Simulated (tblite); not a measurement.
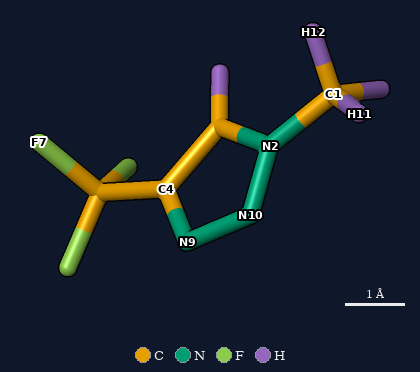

Fig. 1: The input geometry (stick view, seen at an oblique angle; atoms are numbered from 1 in the order of the input). Bond lengths as drawn: C–C 1.40 to 1.50 Å, C–F 1.36 to 1.39 Å, C–H 1.09 to 1.13 Å, C–N 1.34 to 1.44 Å and N–N 1.32 to 1.35 Å.

## Run report: C$_{4}$H$_{4}$F$_{3}$N$_{3}$, geometry relaxation

- system: C$_{4}$H$_{4}$F$_{3}$N$_{3}$, SMILES Cn1cc(C(F)(F)F)nn1
- method: GFN2-xTB geometry optimisation, gas phase (tblite 0.8.0)

It belongs to a series of runs on one base structure; here: H replaced by CF3.

Input
```
{"job": {"kind": "relax", "xc": "GFN2-xTB", "basis": "xTB"}, "charge": 0, "multiplicity": 1}
C     -2.477800    -0.078200     0.080300
N     -1.114800    -0.147300    -0.390800
C     -0.058100     0.103000     0.440600
C      1.091300    -0.053400    -0.341300
C      2.489800     0.122000     0.173900
F      3.425300    -0.382400    -0.719400
F      2.789800     1.463300     0.350400
F      2.558800    -0.463700     1.404500
N      0.685700    -0.413000    -1.566600
N     -0.660600    -0.465000    -1.588300
H     -3.185700    -0.088800    -0.787500
H     -2.688800     0.886200     0.631100
H     -2.751500    -0.873400     0.799900
H     -0.104200     0.390400     1.490900
```

The first line tells a small driver script what to run in tblite; the rest is the geometry in Å.

Machine: 1 CPU thread, shared host.

Command:
```bash
OMP_NUM_THREADS=1 python <driver script> task.json out
```

Log
```
step      E/eV     max force
  0    -912.65583    2.549
  1    -912.94499    1.116
  2    -913.02090    0.971
  3    -913.05593    0.524
  4    -913.07445    0.335
  5    -913.08903    0.347
  6    -913.10128    0.267
  7    -913.10771    0.175
  8    -913.11146    0.178
  9    -913.11524    0.170
 10    -913.11922    0.193
 11    -913.12284    0.186
 12    -913.12638    0.159
 13    -913.13004    0.174
 14    -913.13355    0.194
 15    -913.13674    0.199
 16    -913.13992    0.136
 17    -913.14335    0.132
 18    -913.14639    0.121
 19    -913.14823    0.085
 20    -913.14917    0.073
 21    -913.14979    0.070
 22    -913.15031    0.055
 23    -913.15067    0.043
 24    -913.15093    0.042
 25    -913.15119    0.046
 26    -913.15149    0.044
 27    -913.15176    0.035
 28    -913.15196    0.033
 29    -913.15210    0.030
 30    -913.15222    0.026
 31    -913.15230    0.019
 32    -913.15233    0.012
 33    -913.15234    0.010
 34    -913.15235    0.009
```

Trajectory as extended XYZ (Å, eV, eV/Å), 8 of the 35 frames kept, from step=0 to step=34
```
14
Properties=species:S:1:pos:R:3:forces:R:3 step=0 energy=-912.65583
C    -2.4778   -0.0782    0.0803   -1.0620   0.7540  -0.3160
N    -1.1148   -0.1473   -0.3908    1.1370   0.2180   1.3330
C    -0.0581    0.1030    0.4406    0.0740   0.2250   0.2330
C     1.0913   -0.0534   -0.3413   -1.1510  -0.0510   0.2830
C     2.4898    0.1220    0.1739    0.1650   0.2630  -0.9060
F     3.4253   -0.3824   -0.7194   -1.0180   0.5900   1.7440
F     2.7898    1.4633    0.3504   -0.1090  -1.4560  -0.0740
F     2.5588   -0.4637    1.4045    0.6230   0.4120  -1.0730
N     0.6857   -0.4130   -1.5666   -2.5260  -0.0730  -0.3330
N    -0.6606   -0.4650   -1.5883    2.4590   0.1870   0.3230
H    -3.1857   -0.0888   -0.7875    0.6960  -0.2210   0.6190
H    -2.6888    0.8862    0.6311    0.5610  -0.7720  -0.6220
H    -2.7515   -0.8734    0.7999    0.4180   0.1100  -0.5850
H    -0.1042    0.3904    1.4909   -0.2650  -0.1860  -0.6250
14
Properties=species:S:1:pos:R:3:forces:R:3 step=5 energy=-913.08903
C    -2.4723   -0.0633    0.0676   -0.1390   0.0640   0.0050
N    -1.0960   -0.1377   -0.3382   -0.0180   0.0700   0.1030
C    -0.0501    0.1212    0.4644   -0.0530   0.0620   0.2180
C     1.0564   -0.0529   -0.3377    0.0190   0.0520   0.0820
C     2.4499    0.1265    0.1386    0.3460  -0.0190   0.0060
F     3.3954   -0.3768   -0.6457   -0.0180  -0.1090  -0.2170
F     2.7795    1.4178    0.3411   -0.1700   0.1360  -0.1010
F     2.6085   -0.4548    1.3445   -0.0460  -0.1350   0.1500
N     0.6248   -0.4060   -1.5643   -0.2710  -0.0070  -0.0360
N    -0.6531   -0.4525   -1.5489    0.0500   0.0000  -0.0890
H    -3.1446   -0.1098   -0.7862    0.2150  -0.0560  -0.1480
H    -2.6510    0.8735    0.5989    0.0740   0.0400  -0.0700
H    -2.7195   -0.8757    0.7508    0.0730  -0.1420  -0.0300
H    -0.1286    0.3901    1.4929   -0.0630   0.0450   0.1270
14
Properties=species:S:1:pos:R:3:forces:R:3 step=10 energy=-913.11922
C    -2.4785   -0.0624    0.0680    0.1760  -0.0370  -0.0700
N    -1.0967   -0.1214   -0.3120    0.0520  -0.0060  -0.0410
C    -0.0497    0.1325    0.4918   -0.0160  -0.0120   0.0260
C     1.0521   -0.0511   -0.3205   -0.0500  -0.0640   0.0200
C     2.4604    0.1159    0.1308   -0.1270  -0.0190   0.0350
F     3.3861   -0.3909   -0.6735   -0.0330   0.0040  -0.0310
F     2.7543    1.4185    0.3160    0.1020   0.0080  -0.0190
F     2.6203   -0.4662    1.3423    0.0960   0.0300  -0.0770
N     0.6072   -0.3981   -1.5477    0.0870  -0.0010   0.0470
N    -0.6655   -0.4381   -1.5270   -0.0460   0.0480   0.0570
H    -3.0926   -0.1251   -0.8266    0.0100  -0.0010  -0.0150
H    -2.6459    0.8831    0.5826   -0.1860  -0.0360   0.0200
H    -2.7060   -0.8982    0.7327   -0.0950   0.0600  -0.0070
H    -0.1463    0.4009    1.5207    0.0300   0.0250   0.0530
14
Properties=species:S:1:pos:R:3:forces:R:3 step=15 energy=-913.13674
C    -2.4732   -0.0644    0.0547   -0.1970   0.0250   0.0130
N    -1.0893   -0.1027   -0.2889   -0.0780   0.0180   0.0660
C    -0.0497    0.1342    0.5278    0.0120  -0.0070  -0.0150
C     1.0476   -0.0659   -0.2866    0.0570   0.0870   0.0120
C     2.4593    0.1077    0.1253    0.1060   0.0250  -0.0120
F     3.3538   -0.3984   -0.7165    0.0070  -0.0430  -0.0020
F     2.7669    1.4124    0.2855    0.0430  -0.0100   0.0260
F     2.6650   -0.4674    1.3283    0.1240   0.0070   0.0180
N     0.6120   -0.3939   -1.5186   -0.0300   0.0140   0.0290
N    -0.6624   -0.4128   -1.5042    0.0180  -0.0330   0.0410
H    -3.0413   -0.1376   -0.8674   -0.0990  -0.0240  -0.0430
H    -2.7133    0.8666    0.5683    0.0060   0.0470  -0.0430
H    -2.7295   -0.8948    0.7143    0.0000  -0.0590  -0.0380
H    -0.1466    0.4165    1.5557    0.0290  -0.0460  -0.0510
14
Properties=species:S:1:pos:R:3:forces:R:3 step=19 energy=-913.14823
C    -2.4982   -0.0626    0.0422    0.0730  -0.0430  -0.0020
N    -1.0981   -0.0895   -0.2646    0.0180  -0.0300  -0.0280
C    -0.0511    0.1357    0.5509   -0.0400   0.0740   0.0000
C     1.0508   -0.0584   -0.2603   -0.0310   0.0060   0.0270
C     2.4783    0.1080    0.1237   -0.0540  -0.0430  -0.0030
F     3.3347   -0.4153   -0.7466    0.0390   0.0330  -0.0310
F     2.7961    1.4112    0.2714    0.0550  -0.0450  -0.0160
F     2.7336   -0.4662    1.3187   -0.0130   0.0330  -0.0220
N     0.6086   -0.3880   -1.4926    0.0410   0.0340   0.0340
N    -0.6634   -0.4034   -1.4790   -0.0090  -0.0050   0.0200
H    -3.0340   -0.1518   -0.9004   -0.0440   0.0130   0.0260
H    -2.7676    0.8644    0.5471    0.0250   0.0330  -0.0470
H    -2.7528   -0.9021    0.6898   -0.0460  -0.0360   0.0020
H    -0.1377    0.4176    1.5775   -0.0170  -0.0220   0.0400
14
Properties=species:S:1:pos:R:3:forces:R:3 step=24 energy=-913.15093
C    -2.4994   -0.0672    0.0398   -0.0080   0.0010  -0.0060
N    -1.0989   -0.0914   -0.2616    0.0020  -0.0060   0.0090
C    -0.0560    0.1455    0.5574    0.0110  -0.0330   0.0020
C     1.0488   -0.0527   -0.2505    0.0130   0.0270  -0.0010
C     2.4808    0.1061    0.1213   -0.0030   0.0220   0.0040
F     3.3326   -0.4148   -0.7570   -0.0340  -0.0170   0.0000
F     2.8113    1.4061    0.2648    0.0170   0.0190  -0.0030
F     2.7437   -0.4650    1.3152   -0.0090  -0.0130  -0.0180
N     0.6116   -0.3826   -1.4838    0.0170   0.0040   0.0120
N    -0.6606   -0.4037   -1.4741    0.0110  -0.0020   0.0180
H    -3.0393   -0.1532   -0.9006   -0.0020  -0.0110  -0.0200
H    -2.7696    0.8658    0.5334    0.0190   0.0070   0.0150
H    -2.7640   -0.9070    0.6845    0.0000   0.0110   0.0130
H    -0.1418    0.4138    1.5891   -0.0340  -0.0080  -0.0240
14
Properties=species:S:1:pos:R:3:forces:R:3 step=29 energy=-913.15210
C    -2.4999   -0.0692    0.0371   -0.0080   0.0050   0.0080
N    -1.0981   -0.0978   -0.2593   -0.0100  -0.0190  -0.0070
C    -0.0583    0.1430    0.5625   -0.0150   0.0060  -0.0020
C     1.0492   -0.0419   -0.2442   -0.0100  -0.0010   0.0000
C     2.4821    0.1115    0.1205    0.0120  -0.0050  -0.0030
F     3.3207   -0.4194   -0.7646   -0.0050  -0.0020  -0.0090
F     2.8270    1.4081    0.2605    0.0050  -0.0140   0.0130
F     2.7459   -0.4676    1.3096    0.0150   0.0170   0.0200
N     0.6169   -0.3766   -1.4773   -0.0150   0.0150  -0.0170
N    -0.6552   -0.4062   -1.4703   -0.0010  -0.0090  -0.0250
H    -3.0402   -0.1569   -0.9039    0.0270   0.0010   0.0080
H    -2.7638    0.8671    0.5290    0.0000  -0.0050  -0.0040
H    -2.7706   -0.9045    0.6856    0.0100   0.0100   0.0050
H    -0.1562    0.4100    1.5925   -0.0050   0.0010   0.0120
14
Properties=species:S:1:pos:R:3:forces:R:3 step=34 energy=-913.15235
C    -2.5001   -0.0697    0.0374    0.0070  -0.0030   0.0000
N    -1.0988   -0.1010   -0.2595    0.0030   0.0030  -0.0020
C    -0.0602    0.1425    0.5630    0.0010  -0.0020  -0.0020
C     1.0483   -0.0395   -0.2432    0.0000  -0.0020   0.0000
C     2.4825    0.1118    0.1207   -0.0070  -0.0020   0.0030
F     3.3170   -0.4211   -0.7672    0.0010  -0.0030   0.0030
F     2.8312    1.4070    0.2611    0.0010   0.0010  -0.0020
F     2.7489   -0.4657    1.3105    0.0010   0.0020  -0.0020
N     0.6168   -0.3732   -1.4774    0.0030   0.0040   0.0010
N    -0.6550   -0.4067   -1.4713   -0.0030   0.0080   0.0040
H    -3.0371   -0.1580   -0.9047   -0.0050  -0.0040  -0.0020
H    -2.7629    0.8675    0.5275   -0.0020   0.0050  -0.0030
H    -2.7709   -0.9030    0.6875   -0.0010  -0.0020   0.0070
H    -0.1603    0.4088    1.5935    0.0000  -0.0040  -0.0040
```

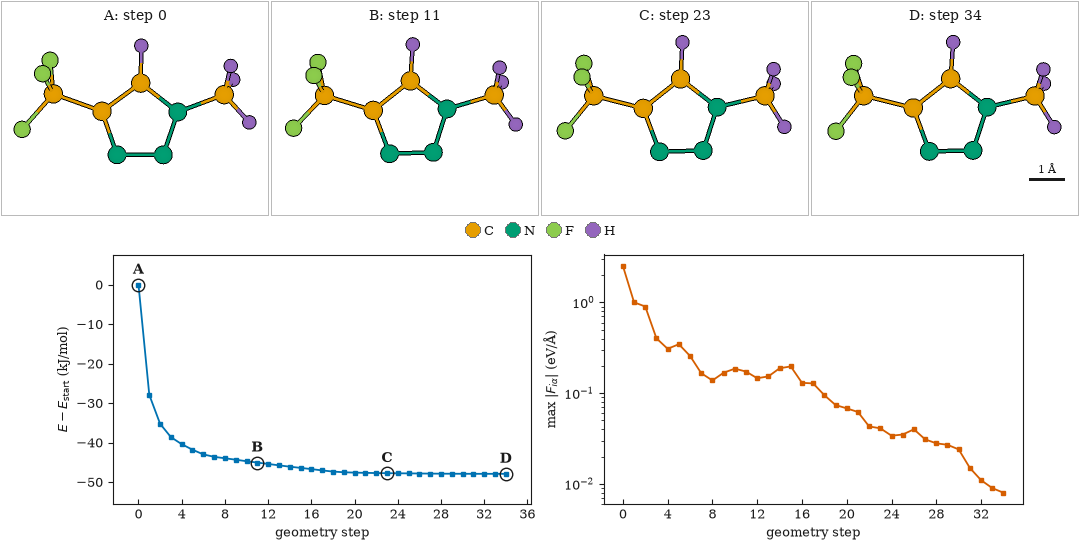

Fig. 2: Frames of the relaxation (ball-and-stick view, seen on its broad side) above the curves, on which the letters mark them (steps are counted from 0).

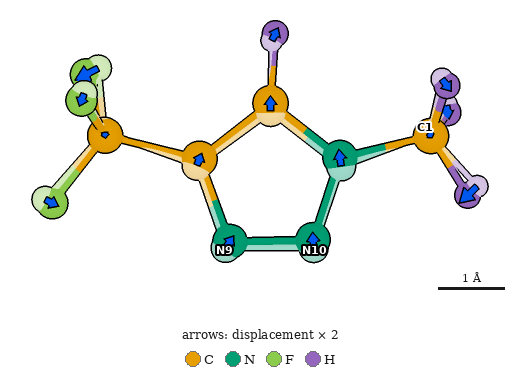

Fig. 3: Start (faint) and end (solid) with the displacements as blue arrows, magnified 2 times (ball-and-stick view, seen on its broad side). The two geometries are laid on each other by the best rigid fit. The energy falls by 47.9 kJ/mol in 34 geometry steps. Largest force component: 2.5 eV/Å at the start, 0.008 eV/Å at the end. F8 moves most after the best rigid fit: 0.21 Å. By element the largest moves are F 0.21 Å, H 0.20 Å, N 0.14 Å, C 0.13 Å. Among the contacts that change: N9–N10 1.347 → 1.272 Å, C5–F6 1.388 → 1.330 Å, C1–H12 1.130 → 1.090 Å, C5–F7 1.386 → 1.349 Å. Among the angles that change: C1–N2–N10 129.2° → 121.4°, C1–N2–C3 121.5° → 128.6°, F6–C5–F8 113.0° → 107.1°. (Atoms are counted from 1 in the order of the input.)

Summary

```tsv
quantity	value
outcome	converged
total energy	−913.1524 eV
peak memory	0.18 GiB
```

The GFN2-xTB geometry optimisation behind this (14 atoms in its input) took 0.17 s of wall time on one thread of Intel Xeon 6975P-C. The machine was shared with other jobs, which can slow a run.
